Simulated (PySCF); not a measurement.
# Single-point calculation of AlH5S

AlH5S (Al(H2S)H3), computed with PBE0/STO-6G, UKS (PySCF 2.14.0).

A bond length was changed on purpose from its optimised value.

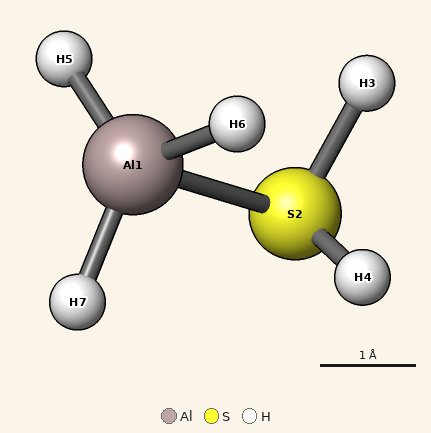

*The input geometry (ball-and-stick view, seen at a tilt; atoms are numbered from 1 in the order of the input). Sticks mark near contacts.*

Bond lengths as drawn: Al–H 1.56 to 1.58 Å, Al–S 2.47 Å and H–S 1.33 to 1.60 Å.

### Results in brief

- outcome: converged
- total energy: −640.971489 hartree
- basis functions: 23
- HOMO: −4.90 eV
- LUMO: 2.37 eV
- dipole moment: 3.35 D
- hardware: 1 thread of Arm Neoverse V2, 24 GiB of memory available, shared host
- wall time: 17 s
- peak memory: 0.42 GiB

### Input (job.py)
```python
from pyscf import gto, dft

system = gto.Mole()
system.atom = '''
Al     0.108960    -0.903926    -1.921593
S      0.150590    -0.960561     2.746976
H      0.968674     1.946664     2.806772
H     -2.300970    -0.391281     2.780027
H      3.042476    -0.838201    -2.256169
H     -1.395149     1.668426    -1.987109
H     -1.392541    -3.427901    -2.228673
'''
system.unit = 'bohr'
system.spin = 0
system.verbose = 3
system.max_memory = 1860
system.basis = 'sto-6g'
system.build()

myscf = dft.UKS(system)
myscf.xc = 'pbe0'
myscf.grids.level = 5
myscf.conv_tol = 1e-10
myscf.kernel()
if not myscf.converged:
    myscf = myscf.newton().run(myscf.mo_coeff, myscf.mo_occ)
for _ in range(3):
    mo, _, stable, _ = myscf.stability(return_status=True)
    if stable:
        break
    myscf.kernel(myscf.make_rdm1(mo, myscf.mo_occ))

energy = myscf.e_tot
print('E = %.10f Eh' % energy)
```

Run as:
```bash
OMP_NUM_THREADS=1 python job.py
```

### Log
```
converged SCF energy = -640.971488639703  <S^2> = 7.1054274e-14  2S+1 = 1
<class 'pyscf.dft.uks.UKS'> wavefunction is stable in the internal stability analysis
E = -640.9714886397 Eh
```
